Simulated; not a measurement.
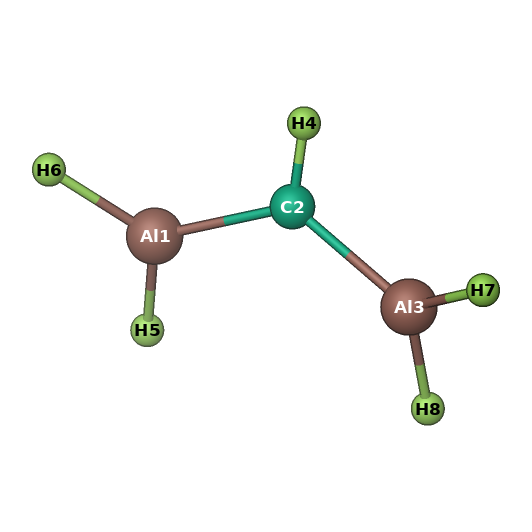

Numbered structure. Charge 0, doublet. Computed geometry: PBE0-D4/def2-TZVP optimisation. No frequency run is at hand to confirm it as a minimum.

Describe the coordination of atom 1.

Answer. Al1 has 3 neighbours (C2 at 1.94, H5 at 1.59, H6 at 1.59 Å); the arrangement is trigonal planar.

Describe the coordination of atom 2.

Answer. C2 has 3 neighbours (Al1 at 1.94, Al3 at 1.94, H4 at 1.10 Å); the arrangement is trigonal planar.

Cost: the PBE-D4/def2-TZVPP run behind this (8 atoms in its input) needed 3.2 s on 2 threads of Arm Neoverse V2. The host was shared, so the time is rough. The program was a development build.
